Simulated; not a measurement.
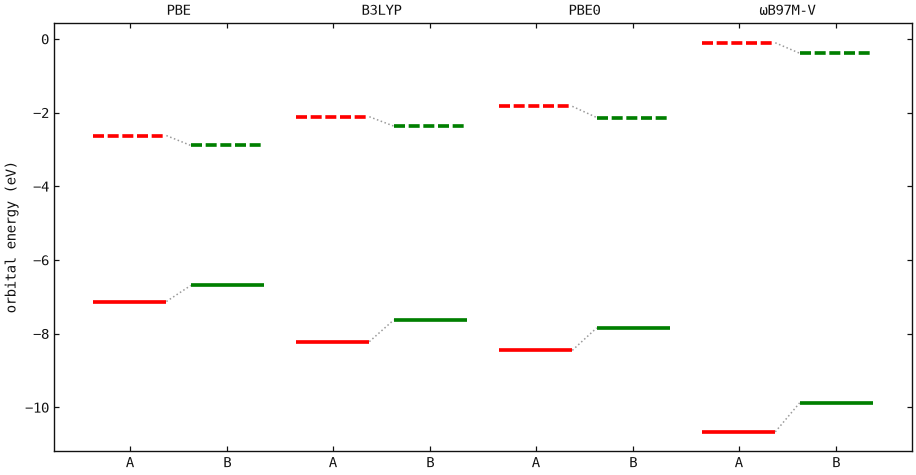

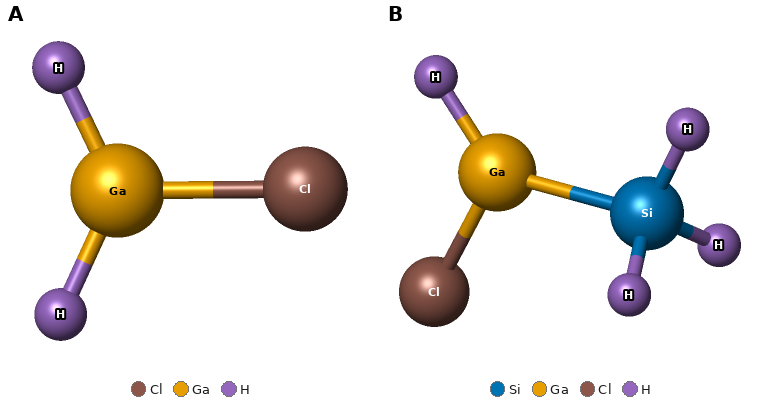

One change: A, GaH₂Cl (SMILES [Cl][GaH2]), becomes B, GaSiH₄Cl (SMILES [SiH3][GaH][Cl]). H on Ga is replaced by SiH₃. HOMO (solid) and LUMO (dashed) computed in def2-TZVPP at PBE0-D4/def2-TZVP geometries, both minima by their frequencies, gas phase.

> What does the change do to HOMO and LUMO?

PBE: the HOMO rises by 0.44 eV, the LUMO falls by 0.27 eV, and the separation goes from 4.50 to 3.80 eV. B3LYP: the HOMO rises by 0.59 eV, the LUMO falls by 0.25 eV, and the separation goes from 6.10 to 5.26 eV. PBE0: the HOMO rises by 0.61 eV, the LUMO falls by 0.30 eV, and the separation goes from 6.62 to 5.71 eV. ωB97M-V: the HOMO rises by 0.79 eV, the LUMO falls by 0.28 eV, and the separation goes from 10.56 to 9.49 eV.

> Do the functionals agree on the effect?

They agree on the direction for both levels; the HOMO shift lies between 0.44 and 0.79 eV and the LUMO shift between −0.30 and −0.25 eV, while the separations themselves differ by up to 6.1 eV between functionals.
